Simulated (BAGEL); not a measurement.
# NEVPT2(11,8)/6-31G(d) (density fitting with cc-pvqz-jkfit, spherical functions) run of SiCl (SMILES [Si]Cl)

What is the vertical doublet–quartet gap of SiCl at NEVPT2(11,8)/6-31G* (density fitting with cc-pvqz-jkfit, spherical functions)? 

The calculation is run with BAGEL 1.2.2.

6 further runs of the same task are left out: 2 that didn't finish, 4 set aside as unsound or not needed.

**1. The system as given**

SiCl: 2 atoms, total charge 0, spin state doublet. SMILES: `[Si]Cl`. The coordinates come from a PBE0-D4/def2-TZVP relaxation.

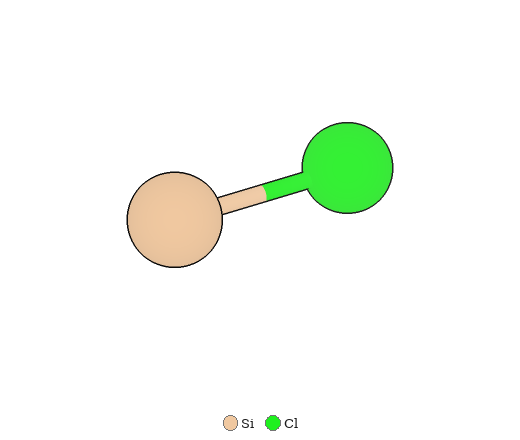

Viewed from a chosen angle; silicon light orange, chlorine green.

**2. The energy at NEVPT2(11,8)/6-31G(d) (density fitting with cc-pvqz-jkfit, spherical functions)**

Contents of input.json:

```json
{ "bagel" : [

{
  "title" : "molecule",
  "basis" : "6-31gs.json",
  "df_basis" : "cc-pvqz-jkfit",
  "angstrom" : true,
  "geometry" : [
    { "atom" : "Si", "xyz" : [       0.881810,      -0.293660,       0.452120 ] },
    { "atom" : "Cl", "xyz" : [      -0.881810,       0.293660,      -0.452120 ] }
  ]
},

{ "title" : "hf", "charge" : 1 },

{ "title" : "casscf", "nstate" : 1, "nact" : 8, "nclosed" : 10, "nspin" : 1, "maxiter" : 200, "natocc" : true },

{ "title" : "nevpt2", "nstate" : 1, "nact" : 8, "nclosed" : 10, "nspin" : 1, "maxiter" : 200, "natocc" : true, "ncore" : 10 },

{ "title" : "print", "file" : "orbitals.molden", "orbitals" : true }

]}
```

The basis set 6-31G* is read from a file made from the Basis Set Exchange's data (not shown).

The run is started by

```console
$ BAGEL_NUM_THREADS=1 BAGEL input.json > input.out
```

The program printed:

```text
* using 1 threads per process

  ===============================================================
  ===============================================================

  *** Geometry ***

  { "atom" : "Si", "xyz" : [      1.666379,     -0.554937,      0.854383 ] },
  { "atom" : "Cl", "xyz" : [     -1.666379,      0.554937,     -0.854383 ] },

  Number of auxiliary basis functions:      296

  Since a DF basis is specified, we compute 2- and 3-index integrals:
    o Being stored without compression. Storage requirement is 0.003 GB

  Number of basis functions:       36
  Number of electrons      :       31

    * METHOD: MOLECULE                             0.08

  *** RHF ***

  === Nuclear Repulsion ===
    60.9276139950

      * DIIS with orbital gradients will be used.

  === RHF iteration (6-31gs.json) ===
      0       -748.03818145          0.01716322           0.01
      1       -748.09616161          0.00943995           0.01
      2       -748.11292800          0.00114864           0.01
      3       -748.11351680          0.00045539           0.01
      4       -748.11358480          0.00014533           0.01
      5       -748.11359681          0.00003981           0.01
      6       -748.11359762          0.00000662           0.01
      7       -748.11359764          0.00000036           0.01
      8       -748.11359764          0.00000010           0.01
      9       -748.11359764          0.00000002           0.01
     10       -748.11359764          0.00000001           0.01
    * SCF iteration converged.

    * Permanent dipole moment:
           (   -1.683686,     0.560700,    -0.863256) a.u.

    * METHOD: HF                                   0.20

  ---------------------------
      CASSCF calculation
  ---------------------------

    * nstate   :      1
    * nclosed  :     10
    * nact     :      8
    * nvirt    :     18
  === CASSCF iteration (6-31gs.json) ===

    * Using the second-order algorithm

      0  0      -748.38490717     1.57e-02      0.03

      1  0      -748.40824375     1.40e-03      0.09

      2  0      -748.41000967     3.07e-04      0.09

      3  0      -748.41026093     2.62e-04      0.09

      4  0      -748.41050413     2.60e-04      0.07

      5  0      -748.41074735     2.39e-04      0.06

      6  0      -748.41095910     1.97e-04      0.06

      7  0      -748.41111168     1.48e-04      0.07

      8  0      -748.41120373     1.05e-04      0.09

      9  0      -748.41125303     7.48e-05      0.09

     10  0      -748.41127810     5.40e-05      0.08

     11  0      -748.41129078     3.95e-05      0.08

     12  0      -748.41129726     2.91e-05      0.08

     13  0      -748.41130062     2.15e-05      0.08

     14  0      -748.41130238     1.58e-05      0.08

     15  0      -748.41130331     1.16e-05      0.08

     16  0      -748.41130379     8.51e-06      0.08

     17  0      -748.41130405     6.23e-06      0.09

     18  0      -748.41130419     4.55e-06      0.10

     19  0      -748.41130426     3.32e-06      0.11

     20  0      -748.41130430     2.43e-06      0.05

     21  0      -748.41130432     1.77e-06      0.05

     22  0      -748.41130433     1.29e-06      0.07

     23  0      -748.41130434     9.41e-07      0.08

     24  0      -748.41130434     6.86e-07      0.08

     25  0      -748.41130434     5.00e-07      0.08

     26  0      -748.41130434     3.64e-07      0.08

     27  0      -748.41130434     2.66e-07      0.06

     28  0      -748.41130434     1.94e-07      0.06

     29  0      -748.41130434     1.41e-07      0.06

     30  0      -748.41130434     1.03e-07      0.06

     31  0      -748.41130434     7.49e-08      0.06

     32  0      -748.41130434     5.46e-08      0.06

     33  0      -748.41130434     3.98e-08      0.06

     34  0      -748.41130434     2.90e-08      0.06

     35  0      -748.41130434     2.11e-08      0.06

     36  0      -748.41130434     1.54e-08      0.06

     37  0      -748.41130434     1.12e-08      0.06

     38  0      -748.41130434     8.19e-09      0.06

    * Second-order optimization converged. *

     guess   0:   closed 11111...             open .....1..

  === FCI iteration ===

      0  0      -748.37731272     4.73e-03      0.00
      1  0      -748.40844510     1.64e-03      0.00
      2  0      -748.41098079     5.38e-04      0.00
      3  0      -748.41128483     1.35e-04      0.00
      4  0      -748.41130256     4.10e-05      0.00
      5  0      -748.41130421     1.09e-05      0.00
      6  0      -748.41130434     2.80e-06      0.00
      7  0      -748.41130434     7.92e-07      0.00
      8  0      -748.41130434     2.03e-07      0.00
      9  0      -748.41130434     4.81e-08      0.00
     10  0      -748.41130434     1.14e-08      0.00
     11  0      -748.41130434     2.37e-09      0.00
     12  0      -748.41130434     4.87e-10      0.00
     13  0      -748.41130434     1.11e-10      0.00
     14  0 *    -748.41130434     3.14e-11      0.00

     * ci vector, state   0, <S^2> = 0.7500
       22222a..     0.9796341084
       2222.a2.     0.1522958894
       222.2a.2     0.0678122427

    * METHOD: CASSCF                               2.83

    * freezing 10 orbitals

  === DF-NEVPT2 calculation ===

    * 3-index integral transformation done
    * assembly done

      NEVPT2 correlation energy:   -0.1431245868      0.01

          (+0)      0.0000000000
          (+0)'     0.0000000000
          (+1)      0.0000000000
          (+1)'     0.0000000000
          (+2)      0.0000000000
          (-1)      0.0000000000
          (-1)'    -0.0524921273
          (-2)     -0.0906324595

      NEVPT2 total energy:       -748.5544289307

    * METHOD: NEVPT2                               8.09

    * METHOD: PRINT                                0.00

  ===============================================================
```

It took 14 s on 1 thread of Intel Xeon 6975P-C (Granite Rapids), shared host; peak memory 0.48 GiB.

**3. The quartet**

Contents of job.json:

```json
{ "bagel": [

{
  "title": "molecule",
  "basis": "6-31gs.json",
  "df_basis": "cc-pvqz-jkfit",
  "angstrom": true,
  "geometry": [
    { "atom": "Si", "xyz": [    0.881810,   -0.293660,    0.452120 ] },
    { "atom": "Cl", "xyz": [   -0.881810,    0.293660,   -0.452120 ] }
  ]
},
{ "title": "hf", "charge": 1 },
{ "title": "casscf", "nstate": 1, "nact": 8, "nclosed": 10, "nspin": 3, "maxiter": 200, "natocc": true },
{ "title": "nevpt2", "nstate": 1, "nact": 8, "nclosed": 10, "nspin": 3, "maxiter": 200, "natocc": true, "ncore": 10 },
{ "title": "print", "file": "orbitals.molden", "orbitals": true }

]}
```

The basis set 6-31G* is read from a file made from the Basis Set Exchange's data (not shown).

The run is started by

```console
$ BAGEL_NUM_THREADS=1 BAGEL job.json > job.out
```

The program printed:

```text
* using 1 threads per process

  ===============================================================
  ===============================================================

  *** Geometry ***

  { "atom" : "Si", "xyz" : [      1.666379,     -0.554937,      0.854383 ] },
  { "atom" : "Cl", "xyz" : [     -1.666379,      0.554937,     -0.854383 ] },

  Number of auxiliary basis functions:      296

  Since a DF basis is specified, we compute 2- and 3-index integrals:
    o Being stored without compression. Storage requirement is 0.003 GB

  Number of basis functions:       36
  Number of electrons      :       31

    * METHOD: MOLECULE                             0.07

  *** RHF ***

  === Nuclear Repulsion ===
    60.9276139950

      * DIIS with orbital gradients will be used.

  === RHF iteration (6-31gs.json) ===
      0       -748.03818145          0.01716322           0.01
      1       -748.09616161          0.00943995           0.01
      2       -748.11292800          0.00114864           0.01
      3       -748.11351680          0.00045539           0.01
      4       -748.11358480          0.00014533           0.01
      5       -748.11359681          0.00003981           0.01
      6       -748.11359762          0.00000662           0.01
      7       -748.11359764          0.00000036           0.01
      8       -748.11359764          0.00000010           0.01
      9       -748.11359764          0.00000002           0.01
     10       -748.11359764          0.00000001           0.01
    * SCF iteration converged.

    * Permanent dipole moment:
           (   -1.683686,     0.560700,    -0.863256) a.u.

    * METHOD: HF                                   0.19

  ---------------------------
      CASSCF calculation
  ---------------------------

    * nstate   :      1
    * nclosed  :     10
    * nact     :      8
    * nvirt    :     18
  === CASSCF iteration (6-31gs.json) ===

    * Using the second-order algorithm

      0  0      -748.29718765     1.27e-02      0.02

      1  0      -748.31678907     1.15e-03      0.06

      2  0      -748.32116903     5.80e-04      0.07

      3  0      -748.32149711     2.39e-04      0.08

      4  0      -748.32158431     1.27e-04      0.09

      5  0      -748.32161793     7.52e-05      0.09

      6  0      -748.32163143     4.64e-05      0.09

      7  0      -748.32163682     2.90e-05      0.09

      8  0      -748.32163896     1.82e-05      0.09

      9  0      -748.32163981     1.14e-05      0.08

     10  0      -748.32164014     7.16e-06      0.08

     11  0      -748.32164027     4.49e-06      0.08

     12  0      -748.32164033     2.82e-06      0.06

     13  0      -748.32164035     1.76e-06      0.06

     14  0      -748.32164035     1.11e-06      0.06

     15  0      -748.32164036     6.92e-07      0.06

     16  0      -748.32164036     4.33e-07      0.07

     17  0      -748.32164036     2.71e-07      0.07

     18  0      -748.32164036     1.70e-07      0.07

     19  0      -748.32164036     1.06e-07      0.07

     20  0      -748.32164036     6.66e-08      0.08

     21  0      -748.32164036     4.17e-08      0.07

     22  0      -748.32164036     2.61e-08      0.07

     23  0      -748.32164036     1.63e-08      0.06

     24  0      -748.32164036     1.02e-08      0.05

     25  0      -748.32164036     6.42e-09      0.05

    * Second-order optimization converged. *

     guess   0:   closed 1111....             open ....111.

  === FCI iteration ===

      0  0      -748.30407859     6.40e-03      0.00
      1  0      -748.32060251     1.52e-03      0.00
      2  0      -748.32157464     3.94e-04      0.00
      3  0      -748.32163652     1.07e-04      0.00
      4  0      -748.32164011     2.62e-05      0.00
      5  0      -748.32164033     7.44e-06      0.00
      6  0      -748.32164036     1.82e-06      0.00
      7  0      -748.32164036     4.52e-07      0.00
      8  0      -748.32164036     1.05e-07      0.00
      9  0      -748.32164036     2.11e-08      0.00
     10  0      -748.32164036     4.17e-09      0.00
     11  0      -748.32164036     9.14e-10      0.00
     12  0      -748.32164036     2.21e-10      0.00
     13  0 *    -748.32164036     5.14e-11      0.00

     * ci vector, state   0, <S^2> = 3.7500
       2222aaa.     0.9925450442
       222.aaa2     0.0734246771

    * METHOD: CASSCF                               1.83

    * freezing 10 orbitals

  === DF-NEVPT2 calculation ===

    * 3-index integral transformation done
    * assembly done

      NEVPT2 correlation energy:   -0.1299670977      0.02

          (+0)      0.0000000000
          (+0)'     0.0000000000
          (+1)      0.0000000000
          (+1)'     0.0000000000
          (+2)      0.0000000000
          (-1)      0.0000000000
          (-1)'    -0.0415904450
          (-2)     -0.0883766527

      NEVPT2 total energy:       -748.4516074562

    * METHOD: NEVPT2                              10.16

    * METHOD: PRINT                                0.00

  ===============================================================
```

Run time: 14 s. Hardware: 1 thread of Intel Xeon 6975P-C (Granite Rapids), shared host; peak memory 0.47 GiB.

**4. What came out**

At NEVPT2(11,8)/6-31G* (density fitting with cc-pvqz-jkfit, spherical functions), 10 core orbitals frozen:

| quantity | value |
| --- | --- |
| doublet: total energy | -748.55443 Eh |
| quartet: total energy | -748.45161 Eh |
| vertical energy of the quartet above the doublet | 2.798 eV |

At this shape the quartet lies 2.80 eV (65 kcal/mol) above the doublet.
